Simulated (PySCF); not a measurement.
# C6H9BS: NMR shielding calculation

System: C6H9BS, SMILES CB(C)c1cccs1.
Method: GIAO PBE0/pcSseg-1 NMR shielding, non-relativistic, gas phase (PySCF 2.14.0).

The geometry comes from this level: GFN2-xTB, MD frame at 425 fs, 300 K. It belongs to a series of runs on one base structure; here: MD frame at 425 fs, 300 K. Figures and captions count atoms from 1; the log counts them from 0 in places.

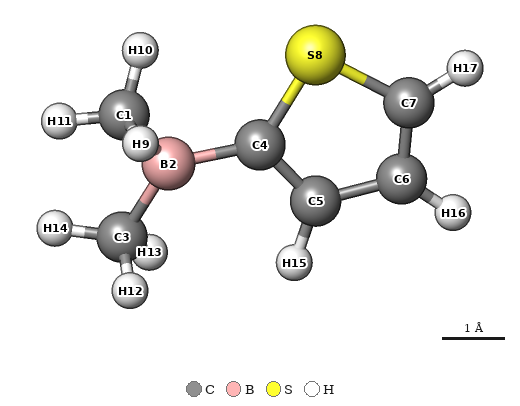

Figure 1. The input geometry (ball-and-stick view, seen at a tilt; atoms are numbered from 1 in the order of the input). Bond lengths as drawn: B–C 1.53 to 1.59 Å, C–C 1.34 to 1.44 Å, C–H 1.06 to 1.12 Å and C–S 1.75 to 1.76 Å.

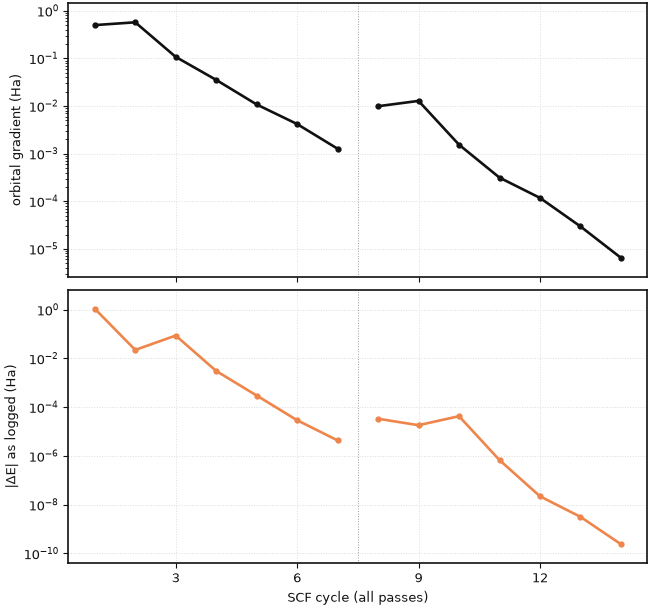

Figure 2. Convergence of the self-consistent field: orbital gradient and size of the energy change against the SCF cycle. The dotted line marks the change from a coarse to the final integration grid. The first 7 cycles use a coarse grid, the final grid takes over at cycle 8, and the field converges after 14 cycles in all.

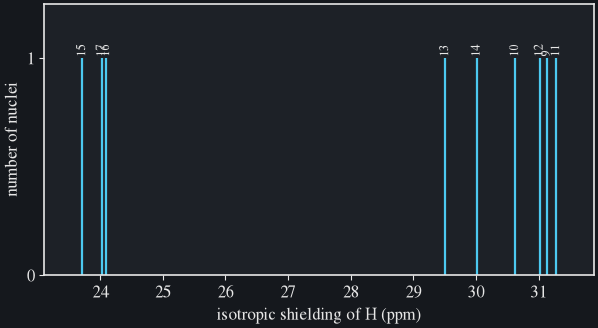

Figure 3. Isotropic shieldings of the hydrogen nuclei in this fixed geometry, labelled by atom number; shielding grows to the right, so chemical shift grows to the left. The least shielded is H15 (23.7 ppm), the most shielded H11 (31.3 ppm).

The input and output of the run follow.

The input:
```
{"job": {"kind": "nmr", "xc": "PBE0", "basis": "pcSseg-1", "pop": false}, "charge": 0, "multiplicity": 1}
C     -1.589700     2.167100    -0.466000
B     -1.347600     0.748700     0.116300
C     -2.556500    -0.058000     0.765200
C      0.101400     0.249500     0.188800
C      0.566500    -0.624800     1.131600
C      1.977800    -0.911000     1.184100
C      2.578700    -0.159900     0.249700
S      1.488900     0.769400    -0.760300
H     -1.364500     2.886500     0.319900
H     -0.982300     2.422400    -1.322700
H     -2.609700     2.324300    -0.692800
H     -2.641300     0.283600     1.777600
H     -2.367900    -1.155500     0.815400
H     -3.528300     0.182200     0.310300
H     -0.144000    -1.117200     1.836100
H      2.513000    -1.604300     1.799800
H      3.630000    -0.145000     0.027500
```

The first line tells a small driver script what to run in PySCF; the rest is the geometry in Å.

Launch command:
```bash
OMP_NUM_THREADS=1 python <driver script> task.json out
```

The program's output:
```
coarse grid: 14808 points
cycle   1  E = -656.4740107655  dE =  1.102e+00  |g| = 5.003e-01  |ddm| = 3.854e+00
cycle   2  E = -656.4515799544  dE =  2.243e-02  |g| = 5.731e-01  |ddm| = 1.014e+00
cycle   3  E = -656.5386786995  dE = -8.710e-02  |g| = 1.076e-01  |ddm| = 6.466e-01
cycle   4  E = -656.5417486271  dE = -3.070e-03  |g| = 3.537e-02  |ddm| = 1.501e-01
cycle   5  E = -656.5420511302  dE = -3.025e-04  |g| = 1.078e-02  |ddm| = 3.893e-02
cycle   6  E = -656.5420803713  dE = -2.924e-05  |g| = 4.181e-03  |ddm| = 1.781e-02
cycle   7  E = -656.5420847184  dE = -4.347e-06  |g| = 1.267e-03  |ddm| = 5.186e-03
final grid: 138552 points
cycle   8  E = -656.5898119072  dE = -3.369e-05  |g| = 9.906e-03  |ddm| = 3.601e-02
cycle   9  E = -656.5897936206  dE =  1.829e-05  |g| = 1.281e-02  |ddm| = 2.128e-02
cycle  10  E = -656.5898365196  dE = -4.290e-05  |g| = 1.540e-03  |ddm| = 1.432e-02
cycle  11  E = -656.5898371984  dE = -6.787e-07  |g| = 3.135e-04  |ddm| = 2.121e-03
cycle  12  E = -656.5898372206  dE = -2.221e-08  |g| = 1.176e-04  |ddm| = 3.463e-04
cycle  13  E = -656.5898372237  dE = -3.182e-09  |g| = 2.960e-05  |ddm| = 1.116e-04
cycle  14  E = -656.5898372240  dE = -2.401e-10  |g| = 6.487e-06  |ddm| = 4.196e-05
converged SCF energy = -656.5898372240

GIAO shielding tensors (ppm)
atom      isotropic    diamagn.    paramagn.     s11        s22        s33       span
  0 C      173.290     251.966     -78.676    155.981    173.666    190.223     34.242
  1 B       29.341     186.453    -157.111    -38.327      6.606    119.744    158.071
  2 C      172.990     253.511     -80.521    158.436    170.902    189.632     31.197
  3 C       32.233     258.787    -226.554    -47.344      4.706    139.336    186.680
  4 C       39.315     254.424    -215.109    -36.056     18.031    135.970    172.025
  5 C       54.376     255.969    -201.593    -37.456     49.825    150.759    188.215
  6 C       34.630     262.703    -228.073    -61.550     28.741    136.698    198.248
  7 S      239.588    1057.804    -818.217     98.009    260.520    360.234    262.224
  8 H       31.129      29.540       1.588     27.447     29.596     36.344      8.897
  9 H       30.624      31.271      -0.646     25.242     31.297     35.335     10.094
 10 H       31.279      30.379       0.900     26.554     30.728     36.555     10.002
 11 H       31.016      30.509       0.507     27.302     29.529     36.219      8.917
 12 H       29.507      31.529      -2.022     24.642     29.521     34.359      9.717
 13 H       30.010      29.384       0.627     25.776     29.008     35.246      9.470
 14 H       23.711      32.814      -9.103     19.318     24.640     27.174      7.856
 15 H       24.093      31.388      -7.295     21.587     23.823     26.869      5.283
 16 H       24.022      31.001      -6.979     21.323     23.926     26.818      5.495
```

Summary:

```json
{"quantity": "outcome", "value": "converged"}
{"quantity": "total energy", "value": "−656.589837 hartree"}
{"quantity": "HOMO", "value": "−7.09 eV"}
{"quantity": "LUMO", "value": "−1.46 eV"}
{"quantity": "dipole moment", "value": "1.04 D"}
{"quantity": "isotropic shielding, C", "value": "32.2 to 173.3 ppm"}
{"quantity": "isotropic shielding, B", "value": "29.3 ppm"}
{"quantity": "isotropic shielding, S", "value": "239.6 ppm"}
{"quantity": "isotropic shielding, H", "value": "23.7 to 31.3 ppm"}
{"quantity": "hardware", "value": "1 CPU thread, shared host"}
{"quantity": "wall time", "value": "70 s"}
{"quantity": "peak memory", "value": "0.86 GiB"}
```

Hardware: one thread of Intel Xeon at 2.5 GHz. The machine was shared with other jobs.
